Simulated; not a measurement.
**Single-point calculation of HfBr**

HfBr (P2₁3, 8 atoms in the cell), computed with DFT PBE, scalar-relativistic, plane waves, PAW, no spin polarisation.

The structure was made by swapping elements on the sites of another compound; it need not be a known phase. It belongs to a series of runs on one base structure; here: FeSi (B20) type (P2_13, No. 198). Figures and captions count atoms from 1; the log counts them from 0 in places.

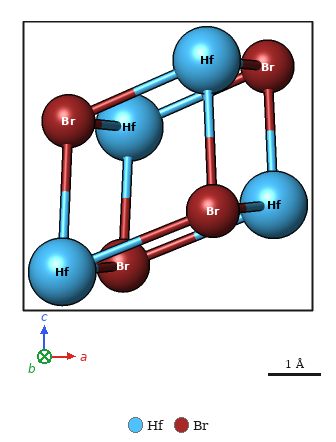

The input geometry (ball-and-stick view of the cell of the calculation, along the b axis).

Results in brief:

| quantity | value |
| --- | --- |
| outcome | converged |
| space group (tolerance 0.01 Å) | P2₁3 (198) |
| electrons treated | 132 |
| free energy | −74017.8596 eV |
| Fermi energy | 14.814 eV |
| gap on the k-point mesh | none (metallic) |
| pressure | −4.64 GPa |
| largest force (length of the vector) | 0.368 eV/Å |
| hardware | 1 thread of Arm Neoverse V2, 112 GiB of memory available, shared host |
| wall time | 14 s |
| peak memory | 0.42 GiB |

Spin–orbit coupling is left out, which matters for Hf.

The input:
```yaml
crystal:
  lattice:
    - [5.6630454732, 0.0, 0.0]
    - [0.0, 5.6630454732, 0.0]
    - [0.0, 0.0, 5.6630454732]
  atoms:
    - { symbol: Hf, position: [0.134, 0.134, 0.134] }
    - { symbol: Hf, position: [0.366, 0.866, 0.634] }
    - { symbol: Hf, position: [0.634, 0.366, 0.866] }
    - { symbol: Hf, position: [0.866, 0.634, 0.366] }
    - { symbol: Br, position: [0.8445, 0.8445, 0.8445] }
    - { symbol: Br, position: [0.6555, 0.1555, 0.3445] }
    - { symbol: Br, position: [0.3445, 0.6555, 0.1555] }
    - { symbol: Br, position: [0.1555, 0.3445, 0.6555] }
basis:
  ecutwfc: 420
kpoints:
  mp_grid: { grid: [4, 4, 4] }
hamiltonian:
  xc: pbe
scf:
  occupations: { method: gaussian, width: 0.1 }
  lower_state_search: "off"
output:
  forces: true
  stress: true
  eigenvalues: true
```

Launch command:
```bash
dft run input.yaml --threads 1 --pin off --max-ram 2560MiB --backend cpu --events-out ev --progress --plain --runs-dir out
```

The program's output:
```
Engine: dft, aarch64-unknown-linux-gnu
Pseudopotentials: kind: paw
Pseudopotential: Hf, paw, valence charge 26, recommended cutoff 420 eV (normal), Hf.paw
Pseudopotential: Br, paw, valence charge 7, recommended cutoff 420 eV (normal), Br.paw
Functional definition: PBE
  parameter kappa = 0.804
  parameter beta = 0.06672455060314922
  exchange = pbe_x(kappa = kappa, mu = beta*pi^2/3)
  correlation = pbe_c(beta = beta)
Crystal: 8 atoms, lattice volume = 181.614 Å³
Basis set: ecut = 420 eV, 3575 PW (Γ), exchange–correlation on 80×80×80 points (8 copies of the dense FFT grid, shifted against one another)
Bands: 80, of which v1, the nominal top of the filled ones, is band 66 counted from 1 (65 counted from 0)
Symmetry: 12 space group operations
Space group: P213 (ITA 198), of the structure as read, at distance tolerance 5.7e-5 Å
k-points: 11 of 64 (time reversal used)
Non-local potential: Hf, projectors of the file, l = 0: 3, l = 1: 2, l = 2: 2, l = 3: 3
Non-local potential: Br, projectors of the file, l = 0: 2, l = 1: 2, l = 2: 2
PAW form: soft (Blöchl's): semilocal exchange-correlation on the pseudo side does not see the compensation charge
PAW one-centre angular grid: Hf, 590 points (default); XC on 64 Gauss nodes
PAW one-centre angular grid: Br, 110 points (default); XC on 64 Gauss nodes
Initial density: superposition of atomic densities (neutral atoms: chi_scale 0, normalization atom), corrected by the library's trained network
Initial wavefunctions: pseudopotential atomic-orbital guess
Functional: x = pbe(κ = 0.804, μ = 0.2195149727645171), c = pbe(β = 0.06672455060314922)
SCF iter   1: F=—  HF=-74017.862655 eV  |F-HF|=—  |Δ(HF+E_count)|=         —  Δρ=4.25e-3  dr2=3.74e-2  ethr=1.77e-3  ⟨swp⟩=6.5  Hψ=3005  notcnv=0
preconditioner: auto → Kerker (q_TF=auto, 2.587 Å⁻¹)  [metal: Δε(μ)=0.046 eV  Ē_g=12.034 eV  σ=0.100 eV  W_gap=0.25  n_scr=56 (ndim 8)  ℏωp=27.6 eV  f_vac=0.000  D(μ)=6.86/eV (n_scr^D=56)]
SCF iter   2: F=—  HF=-74017.861362 eV  |F-HF|=—  |Δ(HF+E_count)|=   1.29e-3  Δρ=2.60e-3  dr2=1.49e-2  ethr=2.83e-5  ⟨swp⟩=2.0  Hψ=1207  notcnv=0
SCF iter   3: F=—  HF=-74017.860325 eV  |F-HF|=—  |Δ(HF+E_count)|=   1.04e-3  Δρ=5.68e-4  dr2=7.72e-4  ethr=1.13e-5  ⟨swp⟩=2.1  Hψ=1345  notcnv=0
SCF iter   4: F=—  HF=-74017.859827 eV  |F-HF|=—  |Δ(HF+E_count)|=   4.98e-4  Δρ=3.64e-4  dr2=2.42e-4  ethr=5.84e-7  ⟨swp⟩=2.5  Hψ=1556  notcnv=0
SCF iter   5: F=—  HF=-74017.859767 eV  |F-HF|=—  |Δ(HF+E_count)|=   6.03e-5  Δρ=1.32e-4  dr2=4.16e-5  ethr=1.83e-7  ⟨swp⟩=2.2  Hψ=1386  notcnv=0
SCF iter   6: F=—  HF=-74017.859641 eV  |F-HF|=—  |Δ(HF+E_count)|=   1.25e-4  Δρ=2.76e-5  dr2=1.65e-6  ethr=3.15e-8  ⟨swp⟩=2.6  Hψ=1362  notcnv=0
SCF iter   7: F=—  HF=-74017.859642 eV  |F-HF|=—  |Δ(HF+E_count)|=   4.95e-7  Δρ=9.20e-6  dr2=2.14e-7  ethr=1.25e-9  ⟨swp⟩=2.0  Hψ=1526  notcnv=0
SCF iter   8: F=-74017.859642 eV  HF=-74017.859642 eV  |F-HF|=4.63e-9  |Δ(HF+E_count)|=   4.80e-9  Δρ=2.54e-6  dr2=1.82e-8  ethr=7.58e-11  ⟨swp⟩=10.0  Hψ=4000  notcnv=0
SCF 1 converged in 8 iterations: F = -74017.859642 eV  dr2 = 1.82e-8
  greatest PAW one-centre occupation: 0.998 electrons in one spin orbital (limit 2), on the Hf atom at site 0 (counted from 0), in its partial waves of l = 3
SCF converged after 8 iterations
Free energy (F): -74017.859642 eV
Harris-Foulkes:  -74017.859642 eV  (|F-HF|=4.63e-9)
Internal energy: -74017.825114 eV  (E = F + TS)
E sigma→0 (E₀):  -74017.842378 eV
Entropy (-TS):   -0.034527 eV (-4.316 meV/atom)
Fermi energy:    14.813674 eV
--- Per-component energies (eV) ---
  E_band       = -335.659823
  E_kinetic    = 2216.395334
  E_local      = -25645.414781  (includes V_loc(G=0)·N_el)
  E_nonlocal   = -4700.189994
  E_hartree    = 11800.611423
  E_xc         = -2250.091318
  E_vxc        = -1469.947847  (∫ρ·V_xc dr)
  E_paw        = -36690.024569  (= ΣΔE_a)
  E_vpaw       = 5662.272242  (= ΣTr[D̂ρ^β])
  E_aug_tail   = -0.000005  (compensation charges beyond the density's cutoff)
  E_ewald      = -18749.111205
  E_smearing   = -0.034527  (= −TS)
  E_closure    = 0.000000  (closes the sum)
  Σ components = -74017.859642   (vs F -74017.859642, Δ=0.00e0)
--- Forces (eV/Å), atoms counted from 1 ---
  atom   1  Hf     0.02020215     0.02020215     0.02020215
  atom   2  Hf    -0.02020215    -0.02020215     0.02020215
  atom   3  Hf     0.02020215    -0.02020215    -0.02020215
  atom   4  Hf    -0.02020215     0.02020215    -0.02020215
  atom   5  Br     0.21253416     0.21253416     0.21253416
  atom   6  Br    -0.21253416    -0.21253416     0.21253416
  atom   7  Br     0.21253416    -0.21253416    -0.21253416
  atom   8  Br    -0.21253416     0.21253416    -0.21253416
  max |Σ_I F_I| component: 1.11e-16 eV/Å
--- Stress (GPa, compression-positive) ---
       -4.640731       0.000000      -0.000000
        0.000000      -4.640731      -0.000000
       -0.000000       0.000000      -4.640731
  P = ⅓ Tr σ = -4.6407 GPa (-46.407 kbar)
--- Band table (eV; the first three rows and the last of 11) ---
  k-point 0: bands = ["-48.2161", "-48.2050", "-48.2050", "-48.2050", "-17.0288", "-17.0288", "-17.0288", "-16.9265", "-16.8289", "-16.8289", "-16.8289", "-16.7381", "-16.7381", "-16.7042", "-16.7042", "-16.7042", "-3.3977", "-2.5199", "-2.5199", "-2.5199", "1.7638", "1.7657", "1.7657", "1.7657", "1.7795", "1.7795", "1.7795", "1.7796", "1.7796", "1.7859", "1.7859", "1.7859", "1.8081", "1.8081", "1.8172", "1.8172", "1.8172", "1.8246", "1.8246", "1.8246", "1.8462", "1.8536", "1.8571", "1.8571", "1.8571", "1.8599", "1.8599", "1.8599", "7.5905", "7.5905", "7.5905", "8.0487", "8.0487", "8.0487", "9.0757", "9.1914", "9.1914", "9.8210", "9.8210", "9.8210", "12.2784", "13.6726", "13.6726", "13.6726", "14.4521", "14.4521", "14.4521", "16.3999", "16.3999", "16.3999", "16.5891", "16.5891", "17.2230", "17.2230", "17.2230", "17.3498", "17.4613", "17.4613", "17.4613", "17.8725"]
  k-point 1: bands = ["-48.2149", "-48.2079", "-48.2046", "-48.2037", "-17.0440", "-17.0338", "-16.9996", "-16.9375", "-16.8524", "-16.8405", "-16.7917", "-16.7368", "-16.7260", "-16.7143", "-16.7125", "-16.7012", "-3.2803", "-2.7105", "-2.4949", "-2.4421", "1.7623", "1.7630", "1.7670", "1.7678", "1.7770", "1.7776", "1.7801", "1.7811", "1.7820", "1.7839", "1.7851", "1.7866", "1.8091", "1.8099", "1.8149", "1.8179", "1.8182", "1.8231", "1.8239", "1.8246", "1.8476", "1.8540", "1.8543", "1.8569", "1.8576", "1.8596", "1.8601", "1.8607", "7.2350", "7.6025", "7.6102", "7.8100", "8.0502", "8.6633", "8.9576", "8.9961", "9.3712", "9.5108", "9.8207", "9.8776", "13.3414", "13.4251", "13.5590", "13.6586", "14.3811", "14.7259", "14.7829", "15.4662", "15.9011", "16.2509", "16.5013", "16.6477", "16.7895", "16.9544", "17.0515", "17.2441", "17.3757", "17.4323", "17.5450", "17.8547"]
  k-point 2: bands = ["-48.2117", "-48.2117", "-48.2038", "-48.2038", "-17.0431", "-17.0431", "-16.9655", "-16.9655", "-16.8549", "-16.8549", "-16.7533", "-16.7533", "-16.7208", "-16.7208", "-16.7086", "-16.7086", "-3.0000", "-3.0000", "-2.4493", "-2.4493", "1.7616", "1.7616", "1.7681", "1.7681", "1.7762", "1.7762", "1.7816", "1.7816", "1.7829", "1.7829", "1.7850", "1.7850", "1.8118", "1.8118", "1.8142", "1.8142", "1.8206", "1.8206", "1.8242", "1.8242", "1.8508", "1.8508", "1.8553", "1.8553", "1.8588", "1.8588", "1.8605", "1.8605", "7.2852", "7.2852", "7.6131", "7.6131", "8.4665", "8.4665", "8.8914", "8.8914", "9.6585", "9.6585", "9.7630", "9.7630", "13.4854", "13.4854", "13.7681", "13.7681", "14.6675", "14.6675", "15.0661", "15.0661", "15.6447", "15.6447", "16.5571", "16.5571", "16.9006", "16.9006", "17.0573", "17.0573", "17.4816", "17.4816", "17.6335", "17.6335"]
  k-point 10: bands = ["-48.2078", "-48.2078", "-48.2078", "-48.2078", "-17.0118", "-17.0118", "-17.0118", "-17.0118", "-16.8144", "-16.8144", "-16.8144", "-16.8144", "-16.6989", "-16.6989", "-16.6989", "-16.6989", "-2.6842", "-2.6842", "-2.6842", "-2.6842", "1.7640", "1.7640", "1.7640", "1.7640", "1.7786", "1.7786", "1.7786", "1.7786", "1.7827", "1.7827", "1.7827", "1.7827", "1.8177", "1.8177", "1.8177", "1.8177", "1.8183", "1.8183", "1.8183", "1.8183", "1.8512", "1.8512", "1.8512", "1.8512", "1.8600", "1.8600", "1.8600", "1.8600", "6.9470", "6.9470", "6.9470", "6.9470", "9.0450", "9.0450", "9.0450", "9.0450", "9.8387", "9.8387", "9.8387", "9.8387", "13.9621", "13.9621", "13.9621", "13.9621", "14.3827", "14.3827", "14.3827", "14.3827", "15.8446", "15.8446", "15.8446", "15.8446", "16.9238", "16.9238", "16.9238", "16.9238", "17.3528", "17.3528", "17.3528", "17.3528"]
```

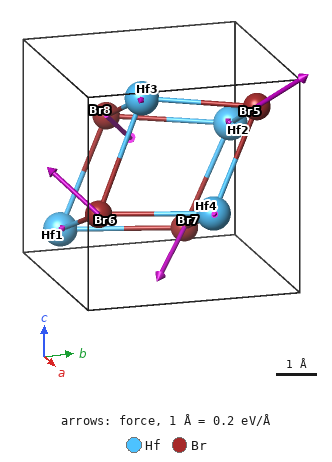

Forces on the atoms as pink arrows (ball-and-stick view of the cell of the calculation, seen slightly off an axis; atoms are numbered from 1 in the order of the input). The largest act on all 4 Br atoms (0.37 eV/Å). The geometry is not a stationary point of this energy.
